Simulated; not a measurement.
# honeycomb SiC 3 layers: electron bands

Honeycomb SiC 3 layers; a = 3.128 Å in the plane. The plot shows bands taken from a PBE calculation by the program (a plane-wave cutoff of 420 eV and 18 × 18 × 1 k-points). Zero is the top of the valence band.

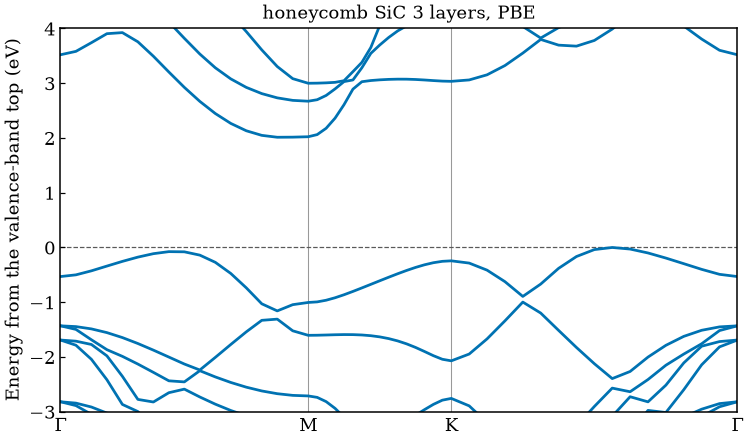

Along this path the valence-band top lies between Γ and K (about 44 % of the way from Γ) and the conduction-band bottom between M and Γ (about 13 % of the way from M). That makes an indirect gap of 2.01 eV. Vertical transitions start at 2.72 eV, between M and Γ (about 38 % of the way from M). Gaps from PBE tend to fall short of measured ones, often by a third or more.

| point | highest filled (eV) | lowest empty (eV) | difference (eV) |
| --- | --- | --- | --- |
| Γ | −0.53 | 3.52 | 4.05 |
| M | −1.00 | 2.02 | 3.03 |
| K | −0.24 | 3.03 | 3.28 |

Measured cost: 24 s on 2 threads of Arm Neoverse N1, shared host (SCF, bands and DOS, PBE-D3(BJ), SiC, 6 atoms, k-mesh 18×18×1, cutoff 420 eV).
